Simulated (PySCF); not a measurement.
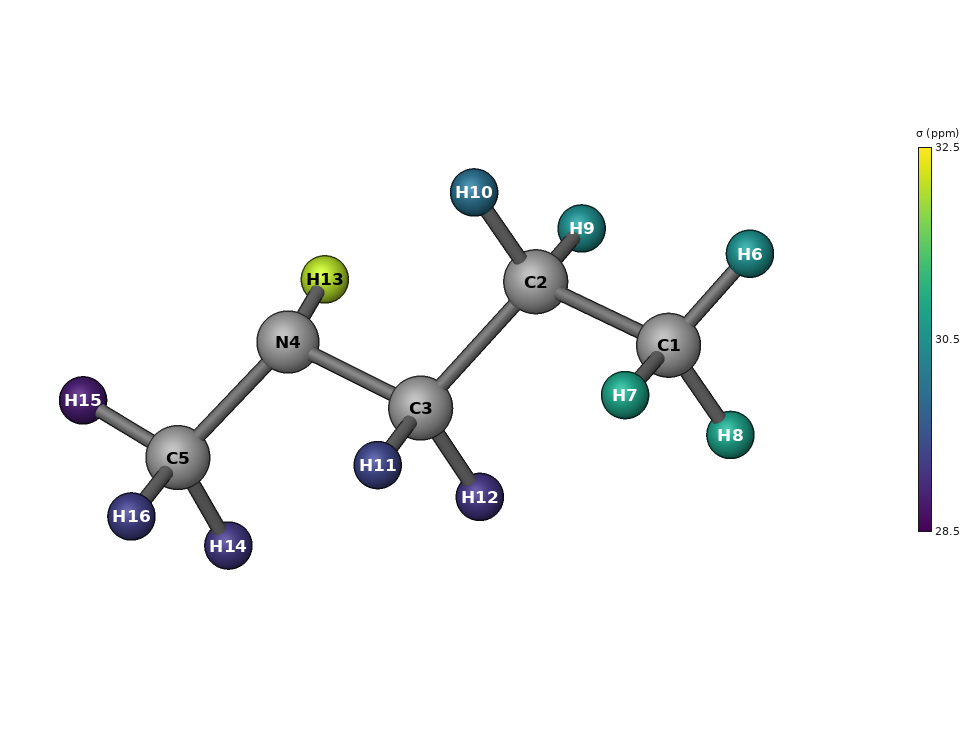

Atoms are coloured by their isotropic NMR shieldings (H only, the others grey). The computed structure is the end point of a GFN2-xTB optimisation. No frequency run is at hand to confirm it as a minimum. Properties computed with GIAO PBE0/pcSseg-1 NMR shielding, non-relativistic, gas phase (PySCF 2.14.0).

Give the isotropic NMR shieldings of the H atoms atom by atom.

```csv
atom,σ (ppm)
H6,30.50
H7,30.81
H8,30.77
H9,30.44
H10,29.98
H11,29.35
H12,29.13
H13,32.06
H14,29.18
H15,28.82
H16,29.26
```

The PBE0/pcSseg-1 NMR shielding run behind this (16 atoms in its input) took 14 s (wall time) on one thread of Intel Xeon at 2.3 GHz, with a peak memory of 0.76 GiB. The host was shared with other jobs.
